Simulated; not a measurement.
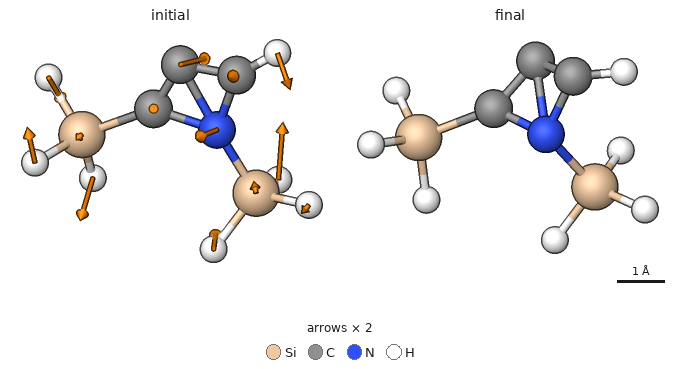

The structure of C3H7NSi2 before (left) and after (right) a relaxation, at one scale. The orange arrows give the displacements, magnified 2 times.

A ball-and-stick model, seen at a tilt.

The run was meant to prepare an end point of a later path (hydrogen shift) calculation, from a guessed geometry; whether the relaxed structure still is that end point isn't judged here.

The calculation used RKS PBE0/def2-SVP.

Input file:
```yaml
crystal:
  periodic: [false, false, false]
  atoms:
    - { symbol: Si, position_ang: [-1.305, 0.8556, 1.6226] }
    - { symbol: C, position_ang: [-0.3915, 0.8422, 0.0506] }
    - { symbol: C, position_ang: [-0.2227, 1.4182, -1.0302] }
    - { symbol: C, position_ang: [0.6187, 0.8671, -1.8262] }
    - { symbol: "N", position_ang: [0.5002, -0.0151, -0.7077] }
    - { symbol: Si, position_ang: [1.0712, -1.5661, -0.442] }
    - { symbol: H, position_ang: [-1.6065, -0.4716, 2.108] }
    - { symbol: H, position_ang: [-2.6195, 1.6029, 1.4124] }
    - { symbol: H, position_ang: [-0.6071, 1.6351, 2.7217] }
    - { symbol: H, position_ang: [0.9291, 0.8545, -2.8132] }
    - { symbol: H, position_ang: [2.3117, -1.7737, -1.1957] }
    - { symbol: H, position_ang: [1.3516, -1.7645, 1.0249] }
    - { symbol: H, position_ang: [-0.0099, -2.5193, -0.9104] }
basis:
  gaussian: { orbitals: def2-SVP }
hamiltonian:
  xc: pbe0
relax:
  f_tol: 0.02
  max_steps: 50
```

Command:
```bash
dft run input.yaml --threads 2 --pin off --max-ram 3072MiB --backend cpu --events-out ev --progress --plain --runs-dir out
```

Summarise the run.

The atom that moves furthest after the best rigid fit is H7 (0.68 Å). Largest moves by element: H 0.68 Å, C 0.60 Å, N 0.48 Å, Si 0.15 Å. Some distances before and after: N5–Si6 1.674 → 1.819 Å, C2–C3 1.236 → 1.371 Å, C3–C4 1.283 → 1.402 Å, C4–H10 1.035 → 1.096 Å. Among the angles between lasting bonds that change: C3–N5–Si6 173.2° → 118.1°, N5–C4–H10 139.8° → 119.8°, C2–N5–Si6 132.4° → 113.8°. Over 20 accepted moves (21 points after the start) the energy falls by 208.6 kJ/mol. Largest force component: 9.1 eV/Å at the start, 0.014 eV/Å at the end. The line search rejected the trial step at point 9 of the run, counted from 0.

Cost: the PBE0/def2-SVP relaxation behind this (13 atoms in its input) needed 1.7 min on 2 threads of Arm Neoverse V1. The host was shared with other jobs. The program was a development build.
